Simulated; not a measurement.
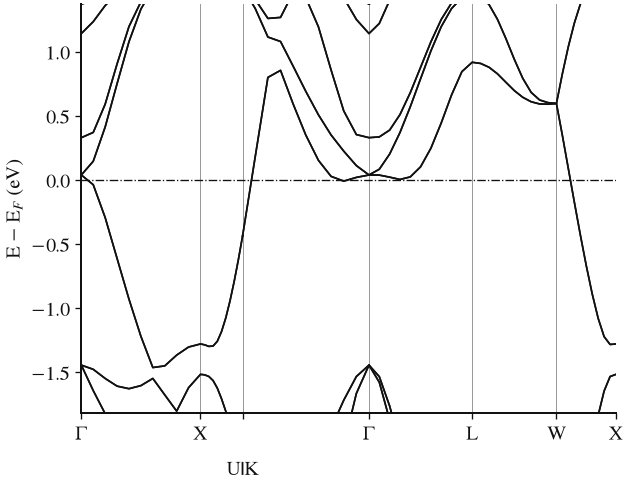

Band structure. Energies are counted from the Fermi level.

Q: Which Bravais lattice do the labels of the path belong to?

A: A face-centred cubic lattice: the path Γ–X–U|K–Γ–L–W–X runs through the special points of its Brillouin zone.

System: ThAs, space group Fm-3m (No. 225), 2 atoms in the cell, rocksalt type.

Space group Fm-3m (No. 225). a = 5.972 Å, b = 5.972 Å, c = 5.972 Å, α = 90.00°, β = 90.00°, γ = 90.00°
```
atom  site  symmetry       x       y       z
  Th    4b      m-3m  0.5000  0.0000  0.0000
  As    4a      m-3m  0.0000  0.0000  0.0000
```

Computed with an electronic-structure code: DFT PBE, spin-orbit coupling, plane waves, PAW, 8×8×8 k mesh, 420 eV cutoff.

Q: Is there a gap at the Fermi level?

A: A metal: 2 spinor bands cross the Fermi level along this path (the two partners of a degenerate pair count as two).

The PBE single point with spin-orbit coupling behind this (2 atoms in its input) took 19 s of wall time on 4 threads of Arm Neoverse V2, with a peak memory of 0.69 GiB. The host was shared, so the time is rough. The program was a development build.
